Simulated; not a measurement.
# PC2: from a guess to a relaxed structure, part 2 of 3

Where does this trial cell of PC2 go when cell and atoms are let free?

DFT PBE, scalar-relativistic, plane waves, PAW. The steps go on from the part before.

## Step 4: A loose first relaxation

Contents of input.yaml:

```yaml
crystal:
  lattice:
    - [4.19358857, 0.0, 0.0]
    - [-2.09679429, 3.63175424, 0.0]
    - [0.0, 0.0, 7.31618877]
  atoms:
    - { symbol: P, position: [0.0, 0.0, 0.83333333] }
    - { symbol: P, position: [0.0, 0.0, 0.5] }
    - { symbol: P, position: [0.0, 0.0, 0.16666667] }
    - { symbol: C, position: [0.29374011, 0.0, 0.0] }
    - { symbol: C, position: [0.0, 0.29374011, 0.66666667] }
    - { symbol: C, position: [0.70625989, 0.70625989, 0.33333333] }
    - { symbol: C, position: [0.0, 0.70625989, 0.66666667] }
    - { symbol: C, position: [0.70625989, 0.0, 0.0] }
    - { symbol: C, position: [0.29374011, 0.29374011, 0.33333333] }
basis:
  ecutwfc: 420
kpoints:
  mp_grid: { grid: [6, 6, 4] }
hamiltonian:
  xc: pbe
scf:
  occupations: { method: gaussian, width: 0.1 }
  lower_state_search: "off"
output:
  forces: true
  stress: true
  eigenvalues: true
relax:
  adjacent_minimum: "off"
  f_tol: 0.04
  max_steps: 70
  cell: { stress_tol: 0.4 }
```

On the command line:

```sh
dft run input.yaml --threads 1 --pin off --max-ram 2560MiB --backend cpu --events-out ev --progress --plain --runs-dir out
```

What it wrote:

```text
Warning: RAYON_NUM_THREADS=1 ignored (pool sized by the plan → 1); use --threads N
Engine: dft, aarch64-unknown-linux-gnu
Pseudopotentials: kind: paw
Pseudopotential: P, paw, valence charge 5, recommended cutoff 420 eV (normal), P.paw
Pseudopotential: C, paw, valence charge 4, recommended cutoff 420 eV (normal), C.paw
Functional definition: PBE
  parameter kappa = 0.804
  parameter beta = 0.06672455060314922
  exchange = pbe_x(kappa = kappa, mu = beta*pi^2/3)
  correlation = pbe_c(beta = beta)
Crystal: 9 atoms, lattice volume = 111.426 Å³
Basis set: ecut = 420 eV, 2143 PW (Γ), exchange–correlation on 60×60×100 points (8 copies of the dense FFT grid, shifted against one another)
Bands: 29, of which v1, the nominal top of the filled ones, is band 20 counted from 1 (19 counted from 0)
Symmetry: 12 space group operations
Space group: P6222 (ITA 180), of the structure as read, at distance tolerance 4.8e-5 Å
k-points: 21 of 144 (time reversal used)
Non-local potential: P, projectors of the file, l = 0: 2, l = 1: 2, l = 2: 2
Non-local potential: C, projectors of the file, l = 0: 2, l = 1: 2, l = 2: 1
PAW form: soft (Blöchl's): semilocal exchange-correlation on the pseudo side does not see the compensation charge
PAW one-centre angular grid: P, 110 points (default); XC on 64 Gauss nodes
PAW one-centre angular grid: C, 110 points (default); XC on 64 Gauss nodes
Initial density: superposition of atomic densities (neutral atoms: chi_scale 0, normalization atom), corrected by the library's trained network
Initial wavefunctions: pseudopotential atomic-orbital guess
Functional: x = pbe(κ = 0.804, μ = 0.2195149727645171), c = pbe(β = 0.06672455060314922)
SCF iter   1: F=—  HF=-3761.380298 eV  |F-HF|=—  |Δ(HF+E_count)|=         —  Δρ=9.74e-3  dr2=7.75e-2  ethr=1.77e-3  ⟨swp⟩=8.4  Hψ=3792  notcnv=0  defer=18
preconditioner: auto → Kerker (q_TF=auto, 2.290 Å⁻¹)  [metal: Δε(μ)=0.058 eV  Ē_g=11.964 eV  σ=0.100 eV  W_gap=0.31  n_scr=22 (ndim 8)  ℏωp=22.0 eV  f_vac=0.000  D(μ)=2.61/eV (n_scr^D=22)]
SCF iter   2: F=—  HF=-3761.365141 eV  |F-HF|=—  |Δ(HF+E_count)|=   1.52e-2  Δρ=5.25e-3  dr2=2.14e-2  ethr=1.99e-4  ⟨swp⟩=2.3  Hψ=988  notcnv=0  defer=30
SCF iter   3: F=—  HF=-3761.359990 eV  |F-HF|=—  |Δ(HF+E_count)|=   5.15e-3  Δρ=7.63e-4  dr2=8.09e-4  ethr=5.48e-5  ⟨swp⟩=2.3  Hψ=955  notcnv=0  defer=30
SCF iter   4: F=—  HF=-3761.360047 eV  |F-HF|=—  |Δ(HF+E_count)|=   5.71e-5  Δρ=2.54e-4  dr2=8.82e-5  ethr=2.08e-6  ⟨swp⟩=2.8  Hψ=857  notcnv=0  defer=30
SCF iter   5: F=—  HF=-3761.360131 eV  |F-HF|=—  |Δ(HF+E_count)|=   8.39e-5  Δρ=6.01e-5  dr2=3.81e-6  ethr=2.26e-7  ⟨swp⟩=2.7  Hψ=995  notcnv=0  defer=30
SCF iter   6: F=—  HF=-3761.360138 eV  |F-HF|=—  |Δ(HF+E_count)|=   7.01e-6  Δρ=1.27e-5  dr2=1.25e-7  ethr=9.77e-9  ⟨swp⟩=2.2  Hψ=932  notcnv=0  defer=30
SCF iter   7: F=-3761.360138 eV  HF=-3761.360138 eV  |F-HF|=7.96e-9  |Δ(HF+E_count)|=   2.77e-7  Δρ=2.04e-6  dr2=4.65e-9  ethr=2.56e-10  ⟨swp⟩=13.0  Hψ=3378  notcnv=0
SCF 1 converged in 7 iterations: F = -3761.360138 eV  dr2 = 4.65e-9
relax step   1: F+E_penalty+E_count = -3761.36013787 eV  Δ(F+E_penalty+E_count) = +0.000e0 eV  max|allowed force component| = 5.407e0 eV/Å  Δτ_max = 0.0000 Å  P = -3.294 GPa  Ω = 111.426 Å³  (7 SCF iters, dr2 threshold 1.00e-7 eV, accepted)
Crystal: 9 atoms, lattice volume = 104.197 Å³
Basis set: ecut = 420 eV, 2077 PW (Γ), exchange–correlation on 60×60×100 points (8 copies of the dense FFT grid, shifted against one another)
Initial density: handed on by an earlier stage of this run
Initial wavefunctions: those handed on with the density
iter 1 solved again at ethr=1.36e-3 eV; its pass at ethr=3.10e-3 eV (dr2=5.29e-1 eV) is discarded
SCF iter   1: F=—  HF=-3765.333789 eV  |F-HF|=—  |Δ(HF+E_count)|=         —  Δρ=2.18e-2  dr2=5.40e-1  ethr=1.36e-3  ⟨swp⟩=1.9  Hψ=4074  notcnv=0
preconditioner: auto → Kerker (q_TF=auto, 2.316 Å⁻¹)  [metal: Δε(μ)=0.077 eV  Ē_g=12.485 eV  σ=0.100 eV  W_gap=0.41  n_scr=22 (ndim 8)  ℏωp=22.7 eV  f_vac=0.000  D(μ)=1.66/eV (n_scr^D=4)]
SCF iter   2: F=—  HF=-3765.193202 eV  |F-HF|=—  |Δ(HF+E_count)|=   1.41e-1  Δρ=1.01e-2  dr2=1.04e-1  ethr=1.36e-3  ⟨swp⟩=3.2  Hψ=1115  notcnv=0
preconditioner: auto → Resta (q_TF=auto, 2.316 Å⁻¹)  ε∞=4.3  [insulator: Δε(μ)=0.097 eV  Ē_g=12.452 eV  σ=0.100 eV  W_gap=0.51  n_scr=22 (ndim 8)  ℏωp=22.7 eV  f_vac=0.000  D(μ)=1.61/eV (n_scr^D=4)  ε∞_Penn≈4.3]
SCF iter   3: F=—  HF=-3765.161354 eV  |F-HF|=—  |Δ(HF+E_count)|=   3.18e-2  Δρ=1.86e-3  dr2=4.13e-3  ethr=2.66e-4  ⟨swp⟩=2.1  Hψ=1115  notcnv=0  defer=2
SCF iter   4: F=—  HF=-3765.161577 eV  |F-HF|=—  |Δ(HF+E_count)|=   2.24e-4  Δρ=3.91e-4  dr2=2.00e-4  ethr=1.06e-5  ⟨swp⟩=2.2  Hψ=1026  notcnv=0  defer=2
SCF iter   5: F=—  HF=-3765.161760 eV  |F-HF|=—  |Δ(HF+E_count)|=   1.83e-4  Δρ=5.08e-5  dr2=3.13e-6  ethr=5.12e-7  ⟨swp⟩=2.1  Hψ=1011  notcnv=0  defer=2
SCF iter   6: F=-3765.161765 eV  HF=-3765.161765 eV  |F-HF|=1.48e-7  |Δ(HF+E_count)|=   4.81e-6  Δρ=9.62e-6  dr2=8.09e-8  ethr=2.31e-9  ⟨swp⟩=10.8  Hψ=3599  notcnv=0
SCF 2 converged in 6 iterations: F = -3765.161765 eV  dr2 = 8.09e-8
relax step   2: F+E_penalty+E_count = -3765.16176519 eV  Δ(F+E_penalty+E_count) = -3.802e0 eV  max|allowed force component| = 4.456e0 eV/Å  Δτ_max = 0.0491 Å  P = -2.162 GPa  Ω = 104.197 Å³  energy of the carried Pulay correction = +1.413e-2 eV  (6 SCF iters, dr2 threshold 9.00e-7 eV, accepted)
Crystal: 9 atoms, lattice volume = 96.261 Å³
Basis set: ecut = 420 eV, 1897 PW (Γ), exchange–correlation on 60×60×100 points (8 copies of the dense FFT grid, shifted against one another)
SCF iter   1: F=—  HF=-3767.242896 eV  |F-HF|=—  |Δ(HF+E_count)|=         —  Δρ=4.76e-2  dr2=2.26e0  ethr=3.10e-3  ⟨swp⟩=8.1  Hψ=3294  notcnv=0  defer=8
preconditioner: auto → Kerker (q_TF=auto, 2.347 Å⁻¹)  [metal: Δε(μ)=0.016 eV  Ē_g=13.088 eV  σ=0.100 eV  W_gap=0.09  n_scr=22 (ndim 8)  ℏωp=23.6 eV  f_vac=0.000  D(μ)=2.15/eV (n_scr^D=10)]
SCF iter   2: F=—  HF=-3766.616400 eV  |F-HF|=—  |Δ(HF+E_count)|=   6.26e-1  Δρ=2.21e-2  dr2=4.10e-1  ethr=3.10e-3  ⟨swp⟩=2.7  Hψ=1221  notcnv=0  defer=75
SCF iter   3: F=—  HF=-3766.467234 eV  |F-HF|=—  |Δ(HF+E_count)|=   1.49e-1  Δρ=3.12e-3  dr2=7.58e-3  ethr=1.05e-3  ⟨swp⟩=3.0  Hψ=1052  notcnv=0  defer=75
SCF iter   4: F=—  HF=-3766.466941 eV  |F-HF|=—  |Δ(HF+E_count)|=   2.93e-4  Δρ=7.13e-4  dr2=7.62e-4  ethr=1.94e-5  ⟨swp⟩=2.2  Hψ=933  notcnv=0  defer=75
SCF iter   5: F=—  HF=-3766.467191 eV  |F-HF|=—  |Δ(HF+E_count)|=   2.50e-4  Δρ=1.24e-4  dr2=1.10e-5  ethr=1.95e-6  ⟨swp⟩=2.4  Hψ=987  notcnv=0  defer=75
SCF iter   6: F=-3766.467201 eV  HF=-3766.467201 eV  |F-HF|=5.02e-7  |Δ(HF+E_count)|=   9.21e-6  Δρ=3.01e-5  dr2=7.82e-7  ethr=2.31e-9  ⟨swp⟩=14.6  Hψ=3927  notcnv=0
SCF 3 converged in 6 iterations: F = -3766.467201 eV  dr2 = 7.82e-7
relax step   3: F+E_penalty+E_count = -3766.46720116 eV  Δ(F+E_penalty+E_count) = -1.305e0 eV  max|allowed force component| = 4.151e0 eV/Å  Δτ_max = 0.0963 Å  P = +13.102 GPa  Ω = 96.261 Å³  energy of the carried Pulay correction = +3.078e-2 eV  (6 SCF iters, dr2 threshold 9.00e-7 eV, accepted)
Crystal: 9 atoms, lattice volume = 101.303 Å³
Basis set: ecut = 420 eV, 2007 PW (Γ), exchange–correlation on 60×60×100 points (8 copies of the dense FFT grid, shifted against one another)
iter 1 solved again at ethr=1.94e-3 eV; its pass at ethr=3.10e-3 eV (dr2=7.57e-1 eV) is discarded
SCF iter   1: F=—  HF=-3767.196512 eV  |F-HF|=—  |Δ(HF+E_count)|=         —  Δρ=2.52e-2  dr2=7.40e-1  ethr=1.94e-3  ⟨swp⟩=1.6  Hψ=3805  notcnv=0
preconditioner: auto → Kerker (q_TF=auto, 2.327 Å⁻¹)  [metal: Δε(μ)=0.007 eV  Ē_g=12.428 eV  σ=0.100 eV  W_gap=0.04  n_scr=22 (ndim 8)  ℏωp=23.0 eV  f_vac=0.000  D(μ)=1.53/eV (n_scr^D=4)]
SCF iter   2: F=—  HF=-3766.991560 eV  |F-HF|=—  |Δ(HF+E_count)|=   2.05e-1  Δρ=1.17e-2  dr2=1.44e-1  ethr=1.90e-3  ⟨swp⟩=3.0  Hψ=1126  notcnv=0
SCF iter   3: F=—  HF=-3766.938735 eV  |F-HF|=—  |Δ(HF+E_count)|=   5.28e-2  Δρ=2.01e-3  dr2=4.48e-3  ethr=3.70e-4  ⟨swp⟩=2.5  Hψ=1146  notcnv=0
SCF iter   4: F=—  HF=-3766.938372 eV  |F-HF|=—  |Δ(HF+E_count)|=   3.63e-4  Δρ=5.29e-4  dr2=4.67e-4  ethr=1.15e-5  ⟨swp⟩=2.1  Hψ=1059  notcnv=0
SCF iter   5: F=—  HF=-3766.938531 eV  |F-HF|=—  |Δ(HF+E_count)|=   1.59e-4  Δρ=8.52e-5  dr2=7.42e-6  ethr=1.20e-6  ⟨swp⟩=2.3  Hψ=1033  notcnv=0
SCF iter   6: F=-3766.938540 eV  HF=-3766.938540 eV  |F-HF|=4.19e-7  |Δ(HF+E_count)|=   8.69e-6  Δρ=2.06e-5  dr2=3.89e-7  ethr=2.31e-9  ⟨swp⟩=11.3  Hψ=3484  notcnv=0
SCF 4 converged in 6 iterations: F = -3766.938540 eV  dr2 = 3.89e-7
relax step   4: F+E_penalty+E_count = -3766.93854047 eV  Δ(F+E_penalty+E_count) = -4.713e-1 eV  max|allowed force component| = 1.271e0 eV/Å  Δτ_max = 0.0512 Å  P = -2.222 GPa  Ω = 101.303 Å³  energy of the carried Pulay correction = +2.006e-2 eV  (6 SCF iters, dr2 threshold 9.00e-7 eV, accepted)
Crystal: 9 atoms, lattice volume = 100.233 Å³
Basis set: ecut = 420 eV, 1983 PW (Γ), exchange–correlation on 60×60×100 points (8 copies of the dense FFT grid, shifted against one another)
iter 1 solved again at ethr=1.12e-4 eV; its pass at ethr=3.10e-3 eV (dr2=4.35e-2 eV) is discarded
SCF iter   1: F=—  HF=-3767.025052 eV  |F-HF|=—  |Δ(HF+E_count)|=         —  Δρ=6.49e-3  dr2=4.31e-2  ethr=1.12e-4  ⟨swp⟩=2.2  Hψ=3500  notcnv=0
preconditioner: auto → Kerker (q_TF=auto, 2.331 Å⁻¹)  [metal: Δε(μ)=0.054 eV  Ē_g=12.588 eV  σ=0.100 eV  W_gap=0.28  n_scr=22 (ndim 8)  ℏωp=23.2 eV  f_vac=0.000  D(μ)=1.77/eV (n_scr^D=4)]
SCF iter   2: F=—  HF=-3767.012946 eV  |F-HF|=—  |Δ(HF+E_count)|=   1.21e-2  Δρ=3.11e-3  dr2=8.39e-3  ethr=1.10e-4  ⟨swp⟩=2.4  Hψ=953  notcnv=0
SCF iter   3: F=—  HF=-3767.009777 eV  |F-HF|=—  |Δ(HF+E_count)|=   3.17e-3  Δρ=4.21e-4  dr2=1.53e-4  ethr=2.15e-5  ⟨swp⟩=2.0  Hψ=937  notcnv=0
SCF iter   4: F=—  HF=-3767.009756 eV  |F-HF|=—  |Δ(HF+E_count)|=   2.07e-5  Δρ=1.07e-4  dr2=1.71e-5  ethr=3.91e-7  ⟨swp⟩=2.1  Hψ=1003  notcnv=0
SCF iter   5: F=-3767.009762 eV  HF=-3767.009762 eV  |F-HF|=1.83e-7  |Δ(HF+E_count)|=   5.96e-6  Δρ=2.20e-5  dr2=5.27e-7  ethr=2.31e-9  ⟨swp⟩=10.5  Hψ=3649  notcnv=0
SCF 5 converged in 5 iterations: F = -3767.009762 eV  dr2 = 5.27e-7
relax step   5: F+E_penalty+E_count = -3767.00976207 eV  Δ(F+E_penalty+E_count) = -7.122e-2 eV  max|allowed force component| = 1.149e-2 eV/Å  Δτ_max = 0.0134 Å  P = +0.131 GPa  Ω = 100.233 Å³  energy of the carried Pulay correction = +2.229e-2 eV  (5 SCF iters, dr2 threshold 9.00e-7 eV, accepted)
Basis set: ecut = 420 eV, 1983 PW (Γ), exchange–correlation on 54×54×108 points (8 copies of the dense FFT grid, shifted against one another)
Initial wavefunctions: pseudopotential atomic-orbital guess (no wavefunctions were taken with the density)
iter 1 solved again at ethr=4.19e-7 eV; its pass at ethr=3.10e-3 eV (dr2=1.63e-4 eV) is discarded
SCF iter   1: F=—  HF=-3767.014063 eV  |F-HF|=—  |Δ(HF+E_count)|=         —  Δρ=4.47e-4  dr2=2.01e-5  ethr=4.19e-7  ⟨swp⟩=4.1  Hψ=5652  notcnv=0
preconditioner: auto → Kerker (q_TF=auto, 2.331 Å⁻¹)  [metal: Δε(μ)=0.055 eV  Ē_g=12.568 eV  σ=0.100 eV  W_gap=0.28  n_scr=22 (ndim 8)  ℏωp=23.2 eV  f_vac=0.000  D(μ)=1.75/eV (n_scr^D=4)]
SCF iter   2: F=—  HF=-3767.014208 eV  |F-HF|=—  |Δ(HF+E_count)|=   1.45e-4  Δρ=2.40e-4  dr2=5.83e-6  ethr=5.15e-8  ⟨swp⟩=2.4  Hψ=1026  notcnv=0
SCF iter   3: F=—  HF=-3767.014253 eV  |F-HF|=—  |Δ(HF+E_count)|=   4.46e-5  Δρ=5.98e-6  dr2=2.07e-8  ethr=1.50e-8  ⟨swp⟩=2.0  Hψ=1060  notcnv=0
SCF iter   4: F=—  HF=-3767.014247 eV  |F-HF|=—  |Δ(HF+E_count)|=   5.73e-6  Δρ=1.85e-6  dr2=4.64e-9  ethr=1.48e-11  ⟨swp⟩=10.1  Hψ=3065  notcnv=0
SCF iter   5: F=-3767.014247 eV  HF=-3767.014247 eV  |F-HF|=6.32e-11  |Δ(HF+E_count)|=   2.90e-9  Δρ=5.12e-7  dr2=2.66e-10  ethr=1.19e-11  ⟨swp⟩=2.7  Hψ=2186  notcnv=0
SCF 6 converged in 5 iterations: F = -3767.014247 eV  dr2 = 2.66e-10
relax step   6: F+E_penalty+E_count = -3767.01424692 eV  Δ(F+E_penalty+E_count) = -4.485e-3 eV  max|allowed force component| = 1.230e-2 eV/Å  Δτ_max = 0.0000 Å  P = +0.105 GPa  Ω = 100.233 Å³  stress off target by 3.22e-1 GPa  SCF on the basis re-selected at this cell (its energy is not comparable with the rows above)  (5 SCF iters)
basis re-selected at this cell: Δ(F+E_penalty+E_count) = -4.485e-3 eV, ΔP = -0.027 GPa vs the last step (what re-selecting the basis moved, of the pressure what is left beyond the Pulay correction that the steps carried, after the strain that the cell walked since its last selection, with what the two solves' SCF thresholds leave and, on support functions, any second-order correction that the steps lacked; it is no measure of the basis error at this ecutwfc). The dense FFT grid was sized anew with the basis: this SCF ran on 27×27×54 points, the steps before it on 30×30×50, so part of this shift can come from that change (see relax.cell in the input reference). This SCF's stress stands 3.22e-1 GPa from its target on what of the cell is left free (relax.cell.stress_tol is 4.00e-1 GPa) and its largest allowed force component is 1.23e-2 eV/Å (relax.f_tol is 4.00e-2 eV/Å): within both
SCF converged after 5 iterations
Free energy (F): -3767.014247 eV
Harris-Foulkes:  -3767.014247 eV  (|F-HF|=6.32e-11)
Internal energy: -3767.005499 eV  (E = F + TS)
E sigma→0 (E₀):  -3767.009873 eV
Entropy (-TS):   -0.008747 eV (-0.972 meV/atom)
Fermi energy:    8.367268 eV
--- Per-component energies (eV) ---
  E_band       = 6.053139
  E_kinetic    = 765.977724
  E_local      = -992.157628  (includes V_loc(G=0)·N_el)
  E_nonlocal   = 259.422690
  E_hartree    = 289.314206
  E_xc         = -476.623552
  E_vxc        = -544.512443  (∫ρ·V_xc dr)
  E_paw        = -2302.235817  (= ΣΔE_a)
  E_vpaw       = -61.305226  (= ΣTr[D̂ρ^β])
  E_aug_tail   = 0.000061  (compensation charges beyond the density's cutoff)
  E_ewald      = -1310.703183
  E_smearing   = -0.008747  (= −TS)
  E_closure    = -0.000000  (closes the sum)
  Σ components = -3767.014247   (vs F -3767.014247, Δ=0.00e0)
--- Forces (eV/Å), atoms counted from 1 ---
  atom   1  P      0.00000000    -0.00000000    -0.00000000
  atom   2  P     -0.00000000    -0.00000000     0.00000000
  atom   3  P     -0.00000000     0.00000000     0.00000000
  atom   4  C      0.01230147     0.00000000    -0.00000000
  atom   5  C     -0.00615074     0.01065339    -0.00000000
  atom   6  C     -0.00615074    -0.01065339     0.00000000
  atom   7  C      0.00615074    -0.01065339     0.00000000
  atom   8  C     -0.01230147    -0.00000000    -0.00000000
  atom   9  C      0.00615074     0.01065339     0.00000000
  max |Σ_I F_I| component: 5.55e-17 eV/Å
--- Stress (GPa, compression-positive) ---
       -0.004177       0.000000       0.000000
        0.000000      -0.004177       0.000000
        0.000000       0.000000       0.322391
  P = ⅓ Tr σ = 0.1047 GPa (1.047 kbar)
--- Band table (eV; the first three rows and the last of 21) ---
  k-point 0: bands = ["-10.0979", "-8.3257", "-8.3257", "-2.8978", "-2.8978", "-2.4098", "-0.8278", "-0.8278", "-0.7713", "-0.7713", "0.4903", "3.0148", "3.4517", "3.7492", "3.7492", "5.6574", "6.6116", "6.6116", "9.2165", "9.2165", "10.3748", "10.6549", "10.9383", "10.9383", "11.0076", "12.2373", "12.2373", "14.6394", "14.6394"]
  k-point 1: bands = ["-9.9805", "-9.0683", "-7.5204", "-3.7542", "-2.4774", "-2.4009", "-1.1931", "-0.9926", "-0.5458", "0.2681", "0.3032", "2.9416", "3.3743", "3.4040", "4.3060", "5.4479", "5.4517", "7.5579", "8.8886", "9.5556", "10.1362", "11.0158", "11.0265", "11.0364", "11.2737", "11.6081", "12.9905", "13.6133", "13.8299"]
  k-point 2: bands = ["-9.6325", "-9.6325", "-7.0754", "-4.2784", "-2.3943", "-2.3943", "-1.2740", "-1.0463", "-0.1569", "-0.1569", "1.7161", "1.7161", "3.2427", "4.3124", "4.3124", "4.9338", "4.9338", "7.9404", "8.7594", "9.8250", "9.8250", "11.1954", "11.1954", "11.3600", "11.3600", "11.5729", "13.1147", "13.1147", "13.4780"]
  k-point 20: bands = ["-8.3063", "-8.3063", "-6.8072", "-5.4639", "-5.4639", "-4.3805", "-3.0044", "0.8845", "0.8845", "0.9524", "2.4891", "2.5556", "2.5556", "3.6908", "3.6908", "4.1154", "4.1154", "5.3964", "8.1505", "8.5329", "8.5329", "11.7139", "11.7139", "13.2405", "13.6411", "13.6411", "15.2737", "15.9719", "16.0395"]
--- Relaxed structure (5 steps of the walk, 5 accepted, 1 SCFs on fresh bases) ---
  F+E_penalty+E_count = -3767.01424692 eV   max|allowed force component| = 1.230e-2 eV/Å   (the final SCF, on the basis selected at the relaxed cell)
  cell:  # Å, volume = 100.2333 Å³
    - [3.8224273181854205, 2.6312540173267277e-9, 3.356813725766342e-34]
    - [-1.9112136613714428, 3.3103191603525706, -1.136869342807256e-33]
    - [5.856340580798419e-34, -1.952113526932806e-33, 7.921416102856144]
  atoms:
    - { symbol: P, position: [1.3864904489436254e-18, 1.486035983244759e-18, 0.8333333333333331] }
    - { symbol: P, position: [1.3864904489436246e-18, 1.4860359832447584e-18, 0.4999999999999999] }
    - { symbol: P, position: [1.3864904489436252e-18, 1.4860359832447588e-18, 0.16666666666666663] }
    - { symbol: C, position: [0.3194097122411441, 2.280553078830642e-18, -2.6727647100921956e-51] }
    - { symbol: C, position: [5.551115123125783e-17, 0.3194097122411441, 0.6666666666666665] }
    - { symbol: C, position: [0.6805902877588559, 0.6805902877588559, 0.33333333333333326] }
    - { symbol: C, position: [9.442851687185275e-35, 0.680590287758856, 0.6666666666666665] }
    - { symbol: C, position: [0.6805902877588559, 6.915187527936918e-19, 5.345529420184391e-51] }
    - { symbol: C, position: [0.319409712241144, 0.31940971224114406, 0.33333333333333326] }
```

Wall time 48 s (1 thread of Arm Neoverse V1, shared host); peak memory 0.34 GiB.

The steps of the relaxation:

```
step  E - E(step 1) (eV/cell)  largest force component (eV/Å)  pressure (GPa)  volume (Å³)
   1                   0.0000                          5.4073           -3.29       111.43
   2                  -3.8016                          4.4562           -2.16       104.20
   3                  -5.1071                          4.1510           13.10        96.26
   4                  -5.5784                          1.2709           -2.22       101.30
   5                  -5.6496                          0.0115            0.13       100.23
   6                  -5.6541                          0.0123            0.10       100.23
```

Step 1 is the start. Step 6 repeats the geometry before it on a plane-wave basis chosen anew for that cell, so its energy need not be comparable with the rows above.

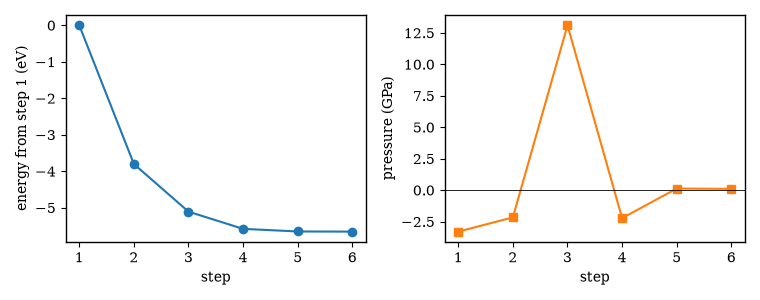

Energy and pressure along the relaxation.

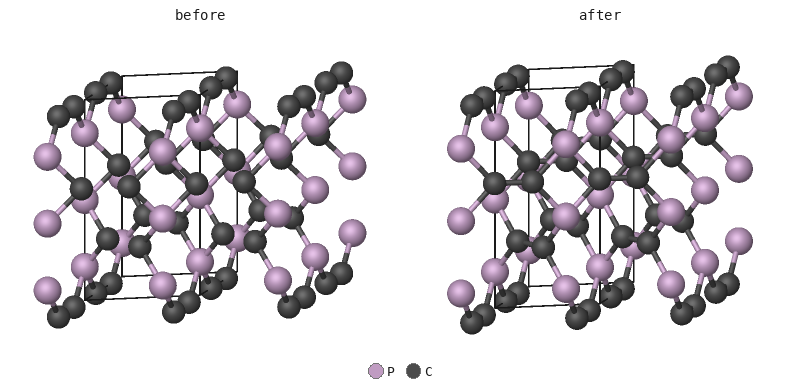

Before and after, at one scale.

|  | before | after | change |
| --- | --- | --- | --- |
| a (Å) | 4.194 | 3.822 | -8.9 % |
| b (Å) | 4.194 | 3.822 | -8.9 % |
| c (Å) | 7.316 | 7.921 | +8.3 % |
| volume (Å³/atom) | 12.38 | 11.14 | -10.0 % |
| shortest distance (Å) | 1.730 | 1.381 | -20.2 % |
| space group (0.01 Å) | P6_222 | P6_222 | same |

Forces and stress were held to the start's 12 operations: a distortion of lower symmetry was not tested.

[end of part 2 of 3]
